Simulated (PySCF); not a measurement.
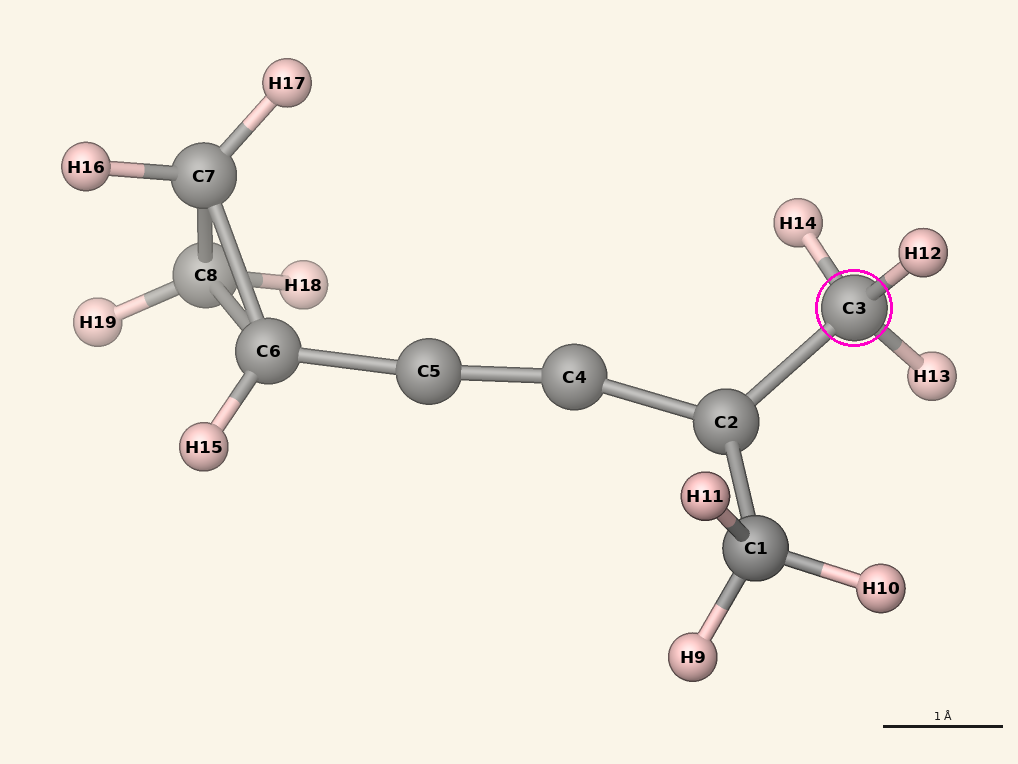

Orthographic view. Depth is shown by fading: the farther an atom, the more it takes the colour of the background. The species has charge +1 and is a spin singlet. Geometry: a frame of a GFN2-xTB molecular-dynamics simulation, not a minimum.

Question: Name the neighbours of the circled atom.

Answer: The circled atom is C3; it is bonded to C2, H12, H13, H14.

Question: Which atom is nearest the viewer?

Answer: H11, 2.2 Å in front of the mean position.

Question: What is the shortest path along bonds from the circled atom to H10?

Answer: C3–C2–C1–H10, 3 bonds; through space the two are 2.74 Å apart.

Question: Of C6 and C8, which is nearer the viewer?

Answer: C6; the bond to C8 points away from the viewer, so it looks shorter than its 1.61 Å.

Cost: the PBE0/pcSseg-1 NMR shielding run behind this (19 atoms in its input) took 68 s of wall time on one thread (processor not recorded).
